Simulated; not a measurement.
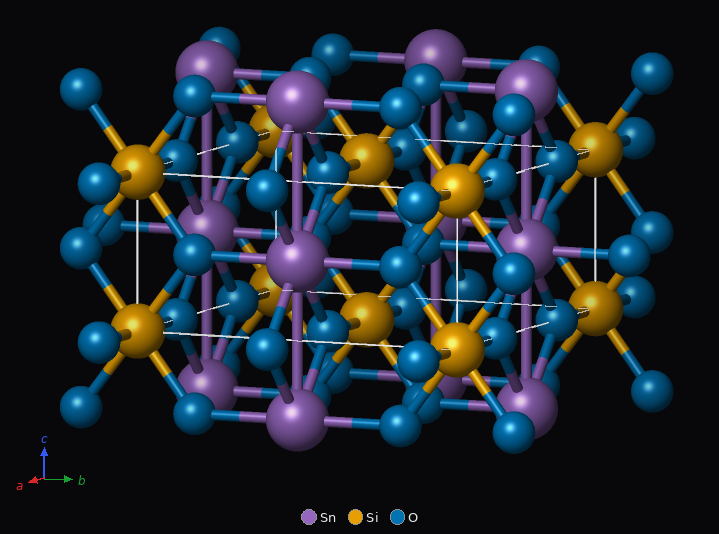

Ball-and-stick drawing of the structure, looking slightly off an axis. The frame is the conventional unit cell; atoms at its boundary are shown with their periodic copies. Periodic images bonded to atoms of the box are shown as well.

SiSnO₄, space group Cmmm (No. 65), a = 6.250 Å, b = 6.422 Å, c = 2.945 Å, α = 90.00°, β = 90.00°, γ = 90.00°. The structure comes from a structure type filled with these elements by a generator (whether the compound takes this form wasn't checked). Earlier steps of the study may have refined or changed the cell and positions. A calculation with the program used it as input.

This one geometry was computed with an electronic-structure code (DFT, plane waves, PAW) at five levels of theory: HSE06, PBE, r2SCAN, PBE0 and PBE with spin-orbit coupling. It was relaxed beforehand with r2SCAN.

Q: Which level gives the highest pressure at this volume, and what does that say about its equilibrium volume?

A: Highest: PBE (8.6 GPa) and PBE with spin-orbit coupling (8.5 GPa), which points to the largest equilibrium volume. Lowest, with the smallest volume: HSE06 (-1.7 GPa) and PBE0 (-1.8 GPa). Levels within 0.5 GPa of each other can't be told apart.

Q: How does the band gap change with the level of theory?

A: PBE: a gap of 2.28 eV, direct; PBE with spin-orbit coupling: a gap of 2.29 eV, direct; r2SCAN: a gap of 3.02 eV, direct; HSE06: a gap of 4.15 eV, direct; PBE0: a gap of 4.89 eV, direct.

Q: Collect the results in a table.

A:
| level | cutoff (eV) | k-mesh of the run's cell | gap (eV) | pressure (GPa) |
| --- | --- | --- | --- | --- |
| HSE06 | 420 | 4×4×6 | 4.15 | -1.7 |
| PBE | 420 | 6×6×8 | 2.28 | 8.6 |
| r2SCAN | 500 | 6×6×8 | 3.02 | 0.0 |
| PBE0 | 420 | 4×4×6 | 4.89 | -1.8 |
| PBE with spin-orbit coupling | 420 | 6×6×8 | 2.29 | 8.5 |

Gaps are taken on the k-mesh, the band path or extra points of each run.

Timing: 5 timed runs behind this (inputs of 6 atoms) took 3.8 s to 2.7 min of wall time each (median 84 s), on 2 threads of AMD EPYC 7R13 (Zen 3), plus one NVIDIA H100 GPU for 3 of the runs. Of these: PBE band structure, 3.8 s on 2 threads; r2SCAN single point, 7 s on 2 threads; PBE0 single point, 84 s on one NVIDIA H100 GPU, with 2 threads; HSE06 single point, 2.7 min on one NVIDIA H100 GPU, with 2 threads. The times give a sense of scale, and aren't a controlled comparison. The hosts were shared, so the times are rough. The program was a development build.
